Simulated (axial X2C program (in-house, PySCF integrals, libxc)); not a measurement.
FrNa⁺: relativistic diatomic calculation

FrNa⁺, single determinant with Ω = 1/2. The distance is the PBE0 minimum at charge 1. Computed at this level: expectation values, HF and Kohn-Sham, two-component X2C with atomic mean-field Coulomb and Gaunt terms, Fr dyall-cv3z, Na dyall-cv3z (cores contracted) (axial X2C program (in-house, PySCF integrals, libxc)).

**Summary**

- outcome: converged
- hardware: 1 thread of Arm Neoverse V1, 24 GiB of memory available, shared host
- wall time: 5.6 s
- peak memory: 0.56 GiB

**Input file**
```
{"zs": [87, 11], "q": 1, "bas": ["dyall-cv3z", "dyall-cv3z"], "r0": 3.78, "levels": ["PBE0", "HF", "LDA", "B3LYP", "BP86"], "nst": 3}
```

The line is the task of a batch: nuclear charges, charge, bases, the levels to run, a first guess of the distance and further settings. This report covers the levels named above. The log is that of the reference distance, started from orbitals converged before.

The run was one of a batch that the task file lists, launched with:
```bash
python <driver script> task.json out
```

**Log**
```
two-component X2C + atomic mean field  PBE0
basis functions 253  fitting functions 1250  grid points 5091
iter        total energy     max residual
   1     -24442.856393537     2.69e-05
   2     -24442.856393537     4.63e-07
converged
one-electron -33482.70881786  Coulomb 9404.94999118  exact exchange -111.55053762  xc functional -341.59964662  nuclear repulsion 113.04075689  atomic mean-field constant -24.98813951
```

**Expectation values by level of theory**

| quantity | PBE0 | HF | LDA | B3LYP | BP86 |
| --- | --- | --- | --- | --- | --- |
| effective field for an electron dipole moment (GV/cm) | 18.4 | 16.8 | 18.1 | 18.2 | 18.2 |
| field gradient at the first nucleus (a.u.) | −0.600 | −0.827 | −0.561 | −0.568 | −0.575 |
| field gradient at the second nucleus (a.u.) | −0.0326 | −0.0375 | −0.0240 | −0.0242 | −0.0278 |
| A∥/gI, first nucleus (MHz) | 2470 | 1650 | 3100 | 2670 | 2800 |
| A∥/gI, second nucleus (MHz) | 461 | 429 | 512 | 533 | 486 |

Each column comes from one determinant, in a basis with contracted cores. The spread over the levels shows only part of the uncertainty.

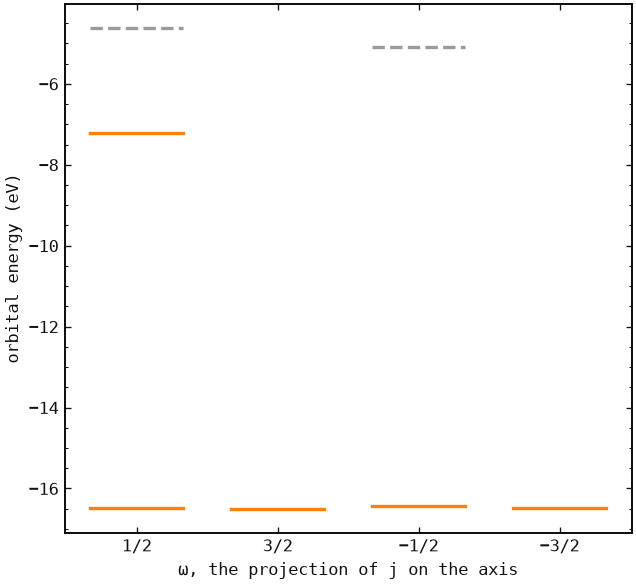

*Orbital energies (PBE0) near the frontier at 4.48 Å, filled (solid) and empty (dashed).*

The highest filled spinor (1/2; 58 % Na s, 19 % Fr s) lies at −7.21 eV, the lowest empty one (−1/2; 49 % Fr s, 37 % Na s) at −5.10 eV.
